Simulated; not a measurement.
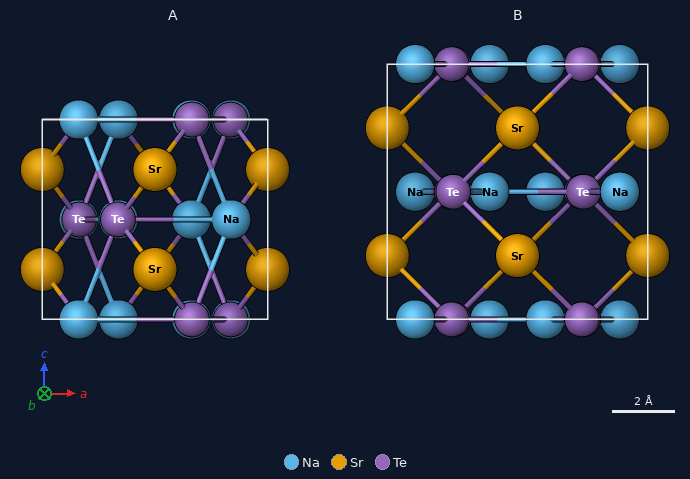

Two geometries of crystalline Na$_{2}$SrTe$_{2}$ (built on the K2SiP2-72 type type), drawn at one scale. One is the start of a relaxation, the other its converged end. The picture is a ball-and-stick view of the conventional cell (2 times the calculation's cell), seen along the b axis. Lengths and directions refer to the drawn axes.

All numbers below come from DFT, PBEsol, plane waves, PAW. (plane-wave cutoff 420 eV; k-point mesh 4 × 4 × 4; occupations fermi dirac; smearing width 0.03 eV; no spin polarisation; cell and atoms relaxed; force threshold 0.01 eV/Å; at most 120 steps)

Q: Which one is relaxed?

A: Structure B is the relaxed one. Over 16 accepted moves (20 points after the start) the energy falls by 1873 meV per atom. Largest force component: 8.9 eV/Å at the start, 0.00038 eV/Å at the end. The pressure goes from 25.02 to 0.00 GPa. The line search rejected the trial steps at points 9, 11 of the run. The SCF was repeated twice at an unchanged geometry on a basis and grid sized afresh for the cell, which shifted the energy by 9.3 meV per atom at most. The largest moves relative to the cell, 0.73 Å, are those of Te atoms. Largest moves by element: Te 0.73 Å, Na 0.47 Å. Sr stays in place. The drawn cell changes as follows: a 7.290 → 8.426 Å (+15.6 %), b 13.779 → 11.171 Å (−18.9 %), c 6.467 → 8.261 Å (+27.7 %); the volume changes by +19.7 %. Some distances before and after: Na–Te 3.727 → 5.400 Å, Te–Te 3.568 → 4.885 Å, Sr–Sr 3.233 → 4.131 Å, Sr–Te 2.408 → 3.199 Å. Bond angles that change, for instance: Na–Te–Na 79.6° → 108.1°, Na–Te–Sr 123.2° → 96.4°, Te–Na–Te 158.8° → 133.3°. The space group stays Ibam (No. 72). The run took 120 s on 4 threads of Arm Neoverse V2, on a shared host, peak memory 1.1 GiB.
